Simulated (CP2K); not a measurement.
# BSiH5F− (SMILES F[BH2-][SiH3]) at PM3

What is the energy change on altering one bond length of BSiH5F− at PM3? 

The results are computed with CP2K 2026.2.

5 further runs of the same task are left out: 2 that didn't finish, 3 set aside as unsound or not needed.

### Step 1. The system as given

The species is BSiH5F− (8 atoms), meant as a singlet with charge -1. SMILES: `F[BH2-][SiH3]`. The coordinates come from a GFN2-xTB relaxation.

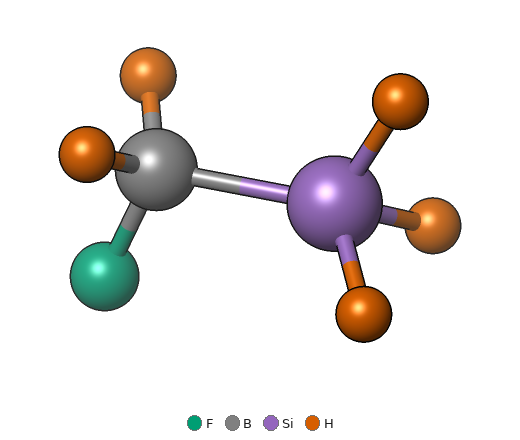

Viewed from a chosen angle; fluorine teal, boron grey, silicon purple, hydrogen orange.

### Step 2. Energy and gradient at PM3

Contents of molecule.inp:

```
&GLOBAL
 PROJECT_NAME molecule
 RUN_TYPE ENERGY_FORCE
 PRINT_LEVEL MEDIUM
&END

&FORCE_EVAL
 METHOD QUICKSTEP
 &DFT
  CHARGE -1
  MULTIPLICITY 1
  # Quickstep
  &QS
   METHOD PM3
   EPS_DEFAULT 1.0E-10
   &SE
    &COULOMB
     CUTOFF [angstrom] 50
     RC_RANGE [angstrom] 0
    &END
    &EXCHANGE
     CUTOFF [angstrom] 50
     RC_RANGE [angstrom] 0
    &END
   &END
  &END
  &POISSON
   PERIODIC NONE
   POISSON_SOLVER ANALYTIC
  &END
  # SCF settings
  &SCF
   SCF_GUESS ATOMIC
   EPS_SCF 1.0E-06
   MAX_SCF 50
   &OT ON
    MINIMIZER CG
    PRECONDITIONER FULL_ALL
   &END
   &OUTER_SCF
    EPS_SCF 1.0E-06
    MAX_SCF 5
   &END
  &END
  &PRINT
   &MOMENTS
    PERIODIC F
    REFERENCE COM
    MAX_MOMENT 1
   &END
   &MO_CUBES
    NLUMO 3
    NHOMO -1
    WRITE_CUBE F
   &END
   &HIRSHFELD OFF
   &END
  &END
 &END
 &SUBSYS
  &CELL
   ABC [angstrom] 13.9 13.1 13.8
   PERIODIC NONE
  &END
  &COORD
   F     -1.937480     0.406580    -0.660960
   B     -0.499490     0.332990    -0.901400
   Si     0.454800    -0.274440     0.729520
   H     -0.139540     1.454280    -1.246950
   H     -0.335260    -0.442010    -1.839350
   H      0.373880     0.538550     1.978980
   H      1.942360    -0.402970     0.629690
   H      0.140720    -1.612990     1.310460
  &END
  &TOPOLOGY
   &CENTER_COORDINATES
   &END
  &END
 &END
 # extra output
 &PRINT
  &FORCES ON
  &END
 &END
&END
```

The run is started by

```bash
$ OMP_NUM_THREADS=1 cp2k.psmp -i molecule.inp -o molecule.out
```

The log of the run:

```text
CP2K| version string:                                       CP2K version 2026.2
 CP2K| Input file name                                              molecule.inp

 GLOBAL| Basis set file name                                           BASIS_SET
 GLOBAL| Potential file name                                           POTENTIAL
 GLOBAL| Coordinate file name                                      __STD_INPUT__
 GLOBAL| Method name                                                        CP2K
 GLOBAL| Project name                                                   molecule
 GLOBAL| Run type                                                   ENERGY_FORCE
 GLOBAL| FFT library                                                       FFTW3
 GLOBAL| Diagonalization library                                       ScaLAPACK
 GLOBAL| Global print level                                               MEDIUM
 GLOBAL| Total number of message passing processes                             1
 GLOBAL| Number of threads for this process                                    1
 GLOBAL| CPU model name                                                  UNKNOWN

 CELL| Volume [angstrom^3]:                                          2512.842000
 CELL| Vector a [angstrom]:      13.900     0.000     0.000   |a| =    13.900000
 CELL| Vector b [angstrom]:       0.000    13.100     0.000   |b| =    13.100000
 CELL| Vector c [angstrom]:       0.000     0.000    13.800   |c| =    13.800000
 CELL| Angle (b,c), alpha [degree]:                                    90.000000
 CELL| Angle (a,c), beta  [degree]:                                    90.000000
 CELL| Angle (a,b), gamma [degree]:                                    90.000000
 CELL| Numerically orthorhombic:                                             YES
 CELL| Periodicity                                                          NONE

 GENERATE|  Preliminary Number of Bonds generated:                             0
 GENERATE|  Achieved consistency in connectivity generation.

                                   2008 - 2015

 SEMIEMPIRICAL|                             Coulomb Integral cutoff/taper values
 SEMIEMPIRICAL| Cutoff [a.u.]                                             94.486
 SEMIEMPIRICAL| Taper  [a.u.]                                             94.486
 SEMIEMPIRICAL| Range  [a.u.]                                              0.000

 SEMIEMPIRICAL|                            Exchange Integral cutoff/taper values
 SEMIEMPIRICAL| Cutoff [a.u.]                                             94.486
 SEMIEMPIRICAL| Taper  [a.u.]                                             94.486
 SEMIEMPIRICAL| Range  [a.u.]                                              0.000

 ATOMIC KIND INFORMATION

  1. Atomic kind: F                                     Number of atoms:       1

     Orbital Basis Set                                           Fluorine_STO-6G

       Number of orbital shell sets:                                           2
       Number of orbital shells:                                               2
       Number of primitive Cartesian functions:                               12
       Number of Cartesian basis functions:                                    4
       Number of spherical basis functions:                                    4
       Norm type:                                                              2

     AE Potential information for                                       Fluorine
       Gaussian exponent of the core charge distribution:               3.858025
       Electronic configuration (s p d ...):                       2   5   0   0

  2. Atomic kind: B                                     Number of atoms:       1

     Orbital Basis Set                                              Boron_STO-6G

       Number of orbital shell sets:                                           2
       Number of orbital shells:                                               2
       Number of primitive Cartesian functions:                               12
       Number of Cartesian basis functions:                                    4
       Number of spherical basis functions:                                    4
       Norm type:                                                              2

     AE Potential information for                                          Boron
       Gaussian exponent of the core charge distribution:               2.974420
       Electronic configuration (s p d ...):                       2   1   0   0

  3. Atomic kind: Si                                    Number of atoms:       1

     Orbital Basis Set                                            Silicon_STO-6G

       Number of orbital shell sets:                                           2
       Number of orbital shells:                                               2
       Number of primitive Cartesian functions:                               12
       Number of Cartesian basis functions:                                    4
       Number of spherical basis functions:                                    4
       Norm type:                                                              2

     AE Potential information for                                        Silicon
       Gaussian exponent of the core charge distribution:               1.623245
       Electronic configuration (s p d ...):                       2   2   0   0

  4. Atomic kind: H                                     Number of atoms:       5

     Orbital Basis Set                                           Hydrogen_STO-6G

       Number of orbital shell sets:                                           1
       Number of orbital shells:                                               1
       Number of primitive Cartesian functions:                                6
       Number of Cartesian basis functions:                                    1
       Number of spherical basis functions:                                    1
       Norm type:                                                              2

     AE Potential information for                                       Hydrogen
       Gaussian exponent of the core charge distribution:              12.500000
       Electronic configuration (s p d ...):                       1   0   0   0

 MOLECULE KIND INFORMATION

 All atoms are their own molecule, skipping detailed information

 TOTAL NUMBERS AND MAXIMUM NUMBERS

  Total number of            - Atomic kinds:                                   4
                             - Atoms:                                          8
                             - Shell sets:                                    11
                             - Shells:                                        11
                             - Primitive Cartesian functions:                 66
                             - Cartesian basis functions:                     17
                             - Spherical basis functions:                     17

  Maximum angular momentum of the orbital basis functions:                     1

 MODULE QUICKSTEP: ATOMIC COORDINATES IN ANGSTROM

   Atom Kind Element         X             Y             Z       Z(eff)     Mass
      1    1 F     9      5.010080      7.035935      6.169225   7.0000  18.9984
      2    2 B     5      6.448070      6.962345      5.928785   3.0000  10.8110
      3    3 Si   14      7.402360      6.354915      7.559705   4.0000  28.0855
[... 4 lines of this table left out ...]
      8    4 H     1      7.088280      5.016365      8.140645   1.0000   1.0079

 SCF PARAMETERS         Density guess:                                    ATOMIC
                        --------------------------------------------------------
                        max_scf:                                              50
                        max_scf_history:                                       0
                        max_diis:                                              4
                        --------------------------------------------------------
                        eps_scf:                                        1.00E-06
                        eps_scf_history:                                0.00E+00
                        eps_diis:                                       0.00E+00
                        eps_eigval:                                     1.00E-05
                        --------------------------------------------------------
                        level_shift [a.u.]:                             0.000000
                        --------------------------------------------------------
                        Outer loop SCF in use
                        No variables optimised in outer loop
                        eps_scf                                         1.00E-06
                        max_scf                                                5
                        No outer loop optimization
                        step_size                                       5.00E-01

 PW_GRID| Information for grid number                                          1
 PW_GRID| Cutoff [a.u.]                                                      1.0
 PW_GRID| spherical cutoff:                                                   NO
 PW_GRID|   Bounds   1             -6       5                Points:          12
 PW_GRID|   Bounds   2             -6       5                Points:          12
 PW_GRID|   Bounds   3             -6       5                Points:          12
 PW_GRID| Volume element (a.u.^3)   9.813         Volume (a.u.^3)     16957.4986
 PW_GRID| Grid span                                                    FULLSPACE

 POISSON| Solver                                                        ANALYTIC
 POISSON| Periodicity                                                       NONE

 Extrapolation method: initial_guess

 Number of electrons:                                                         20
 Number of occupied orbitals:                                                 10
 Number of molecular orbitals:                                                10

 Number of orbital functions:                                                 17
 Number of independent orbital functions:                                     17

 SCF WAVEFUNCTION OPTIMIZATION

  ----------------------------------- OT ---------------------------------------
  Minimizer      : CG                  : conjugate gradient
  Preconditioner : FULL_ALL            : diagonalization, state selective
  Precond_solver : DEFAULT
  Line search    : 2PNT                : 2 energies, one gradient
  stepsize       :    0.15000000                  energy_gap     :    0.08000000
  eps_taylor     :   0.10000E-15                  max_taylor     :             4
  ----------------------------------- OT ---------------------------------------

  Step     Update method      Time    Convergence         Total energy    Change
  ------------------------------------------------------------------------------
     1 OT CG       0.15E+00    0.0     0.48636398       -20.8458992639 -2.08E+01
     - OT LS       0.90E-01    0.0                      -21.8767442849
     2 OT CG       0.90E-01    0.0     0.32225892       -22.2645451787 -1.42E+00
[... 95 lines of this table left out ...]
    50 OT CG       0.11E+00    0.0     0.00000181       -23.8661152194 -6.15E-11

  Leaving inner SCF loop after reaching    50 steps.

  Core-core repulsion energy [eV]:                            732.27490706575304
  Core Hamiltonian energy [eV]:                             -1080.08652041447681
  Two-electron integral energy [eV]:                         -603.23681810201299
  Electronic energy [eV]:                                   -1381.70492946548347

  Total energy [eV]:                                         -649.43002239973032

  Atomic reference energy [eV]:                               645.48249412971006
  Heat of formation [kcal/mol]:                               -91.03217170103723

  outer SCF iter =    1 RMS gradient =   0.18E-05 energy =        -23.8661152194

  ----------------------------------- OT ---------------------------------------
  Minimizer      : CG                  : conjugate gradient
  Preconditioner : FULL_ALL            : diagonalization, state selective
  Precond_solver : DEFAULT
  Line search    : 2PNT                : 2 energies, one gradient
  stepsize       :    0.15000000                  energy_gap     :    0.08000000
  eps_taylor     :   0.10000E-15                  max_taylor     :             4
  ----------------------------------- OT ---------------------------------------

  Step     Update method      Time    Convergence         Total energy    Change
  ------------------------------------------------------------------------------
     1 OT CG       0.15E+00    0.0     0.00000116       -23.8661152194 -2.81E-11
     - OT LS       0.39E+00    0.0                      -23.8661152194
     2 OT CG       0.39E+00    0.0     0.00000023       -23.8661152195 -4.48E-11

  *** SCF run converged in     2 steps ***

  Core-core repulsion energy [eV]:                            732.27490706575304
  Core Hamiltonian energy [eV]:                             -1080.08656803218014
  Two-electron integral energy [eV]:                         -603.23672287057150
  Electronic energy [eV]:                                   -1381.70492946746572

  Total energy [eV]:                                         -649.43002240171290

  Atomic reference energy [eV]:                               645.48249412971006
  Heat of formation [kcal/mol]:                               -91.03217174675697

  outer SCF iter =    2 RMS gradient =   0.23E-06 energy =        -23.8661152195
  outer SCF loop converged in   2 iterations or  102 steps

 POPULATION ANALYSIS

  # Atom   Element   Kind        Atomic population                    Net charge
       1      F         1                 7.339985                     -0.339985
       2      B         2                 2.960608                      0.039392
       3      Si        3                 4.013530                     -0.013530
[... 4 lines of this table left out ...]
       8      H         4                 1.151876                     -0.151876
 # Total charge                          20.000000                     -1.000000

 SE_DIPOLE| Dipole type                                             non-periodic
 SE_DIPOLE| Moment [a.u.]          -0.28143546       0.21749037      -0.60274777
 SE_DIPOLE| Moment [Debye]         -0.71533753       0.55280534      -1.53203188
 SE_DIPOLE| Derivative [a.u.]       0.00000000       0.00000000       0.00000000

 *** WARNING in qs_scf_post_se.F:140 :: Printing of MO cube files not ***
 *** implemented for Semi-Empirical method.                           ***

 ENERGY| Total FORCE_EVAL ( QS ) energy [hartree]            -23.866115219468945

 FORCES| Atomic forces [hartree/bohr]
 FORCES|   Atom     x               y               z               |f|
 FORCES|      1  3.97324683E-02 -2.75628825E-03 -4.35643124E-03   4.00655046E-02
 FORCES|      2 -5.75578686E-02  8.34930365E-03 -7.89289732E-03   5.86934148E-02
 FORCES|      3  1.07483745E-02 -3.09295191E-03  6.46121545E-03   1.29167028E-02
[... 5 lines of this table left out ...]
 FORCES| Sum     4.92661467E-16  4.16333634E-17 -2.22044605E-16
 FORCES| Total atomic force                                       5.41989359E-16

 MEMORY| Estimated peak process memory [MiB]                                 139

 -------------------------------------------------------------------------------
 ----                             MULTIGRID INFO                            ----
 -------------------------------------------------------------------------------
 total grid count     :          1806              cutoff [a.u.]            1.00

 -------------------------------------------------------------------------------
 -                                                                             -
 -                                T I M I N G                                  -
 -                                                                             -
 -------------------------------------------------------------------------------
 SUBROUTINE                       CALLS  ASD         SELF TIME        TOTAL TIME
                                MAXIMUM       AVERAGE  MAXIMUM  AVERAGE  MAXIMUM
 CP2K                                 1  1.0    0.004    0.004    0.786    0.786
 qs_forces                            1  2.0    0.000    0.000    0.774    0.774
 qs_energies                          1  3.0    0.000    0.000    0.772    0.772
 scf_env_do_scf                       1  4.0    0.000    0.000    0.769    0.769
 scf_env_do_scf_inner_loop          102  5.0    0.007    0.007    0.755    0.755
 qs_scf_new_mos                     102  6.0    0.001    0.001    0.676    0.676
 qs_scf_loop_do_ot                  102  7.0    0.001    0.001    0.675    0.675
 ot_scf_mini                        102  8.0    0.001    0.001    0.629    0.629
 dbcsr_multiply_generic            1445 11.0    0.038    0.038    0.581    0.581
 ot_mini                            102  9.0    0.001    0.001    0.327    0.327
 qs_ot_get_derivative                52 10.0    0.000    0.000    0.270    0.270
 make_m2s                          2890 12.0    0.018    0.018    0.234    0.234
 qs_ot_get_p                        104  9.0    0.001    0.001    0.218    0.218
 qs_ot_get_derivative_diag           49 11.0    0.001    0.001    0.202    0.202
 multiply_cannon                   1445 12.0    0.097    0.097    0.165    0.165
 -------------------------------------------------------------------------------

 -------------------------------------------------------------------------------
```

Wall time 1.2 s (1 thread of Arm Neoverse N1, shared host); peak memory 0.14 GiB.

(Part 1 of 2 ends here.)
